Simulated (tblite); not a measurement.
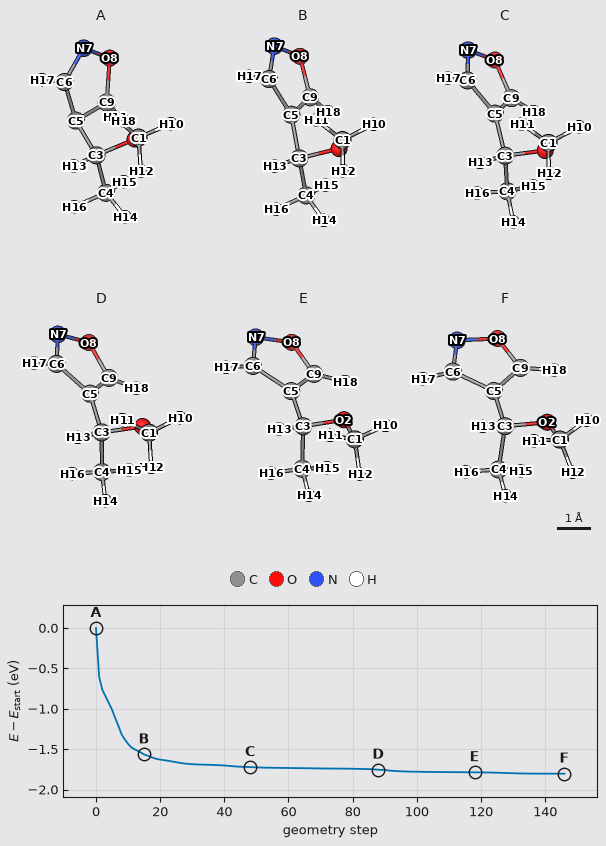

Frames of a relaxation of C$_{6}$H$_{9}$NO$_{2}$ (charge +1, multiplicity 2), marked on the history of the run. A ball-and-stick model, seen from a free direction.

All numbers below come from GFN2-xTB geometry optimisation, gas phase in tblite 0.8.0. 

**Describe the path.**

The largest move after the best rigid fit is that of H18, 1.60 Å. Largest moves by element: H 1.60 Å, N 1.56 Å, C 0.97 Å, O 0.76 Å. Among the contacts that change: C5–C9 1.505 → 1.385 Å, O8–C9 1.405 → 1.316 Å, N7–O8 1.381 → 1.334 Å, C5–C6 1.464 → 1.425 Å. Bond angles that change, for instance: C3–C5–C9 112.0° → 129.4°, C3–C5–C6 113.8° → 127.3°, O8–C9–H18 126.9° → 118.8°. Among other motions, torsion angles change about O2–C3 by about 35°, C1–O2 by about 30°. Over 146 geometry steps the energy falls by 1.802 eV. From step 0 to 15: C5 moves most (0.50 Å), energy −1.565 eV. From step 15 to 48: H16 moves most (0.55 Å), energy −0.158 eV. From step 48 to 88: H12 moves most (0.51 Å), energy −0.031 eV. From step 88 to 118: H atoms move most (0.53 Å), energy −0.031 eV. From step 118 to 146: H18 moves most (0.55 Å), energy −0.017 eV.

```json
{"step": "0", "E − E(0), eV": "0.0000"}
{"step": "1", "E − E(0), eV": "-0.6064"}
{"step": "2", "E − E(0), eV": "-0.7645"}
{"step": "3", "E − E(0), eV": "-0.8473"}
{"step": "4", "E − E(0), eV": "-0.9276"}
{"step": "5", "E − E(0), eV": "-1.0097"}
{"step": "6", "E − E(0), eV": "-1.1150"}
{"step": "7", "E − E(0), eV": "-1.2121"}
{"step": "8", "E − E(0), eV": "-1.3167"}
{"step": "9", "E − E(0), eV": "-1.3794"}
{"step": "10", "E − E(0), eV": "-1.4335"}
{"step": "17", "E − E(0), eV": "-1.5941"}
{"step": "24", "E − E(0), eV": "-1.6542"}
{"step": "31", "E − E(0), eV": "-1.6874"}
{"step": "39", "E − E(0), eV": "-1.6985"}
{"step": "46", "E − E(0), eV": "-1.7180"}
{"step": "53", "E − E(0), eV": "-1.7286"}
{"step": "60", "E − E(0), eV": "-1.7329"}
{"step": "67", "E − E(0), eV": "-1.7371"}
{"step": "74", "E − E(0), eV": "-1.7387"}
{"step": "82", "E − E(0), eV": "-1.7430"}
{"step": "89", "E − E(0), eV": "-1.7564"}
{"step": "96", "E − E(0), eV": "-1.7750"}
{"step": "103", "E − E(0), eV": "-1.7807"}
{"step": "110", "E − E(0), eV": "-1.7834"}
{"step": "117", "E − E(0), eV": "-1.7849"}
{"step": "125", "E − E(0), eV": "-1.7909"}
{"step": "132", "E − E(0), eV": "-1.7995"}
{"step": "139", "E − E(0), eV": "-1.8022"}
{"step": "146", "E − E(0), eV": "-1.8024"}
```

Timing: the GFN2-xTB geometry optimisation behind this (18 atoms in its input) needed 1.1 s of wall time on one thread of Arm Neoverse V1, with a peak memory of 0.18 GiB. The host was shared with other jobs, which can slow a run.
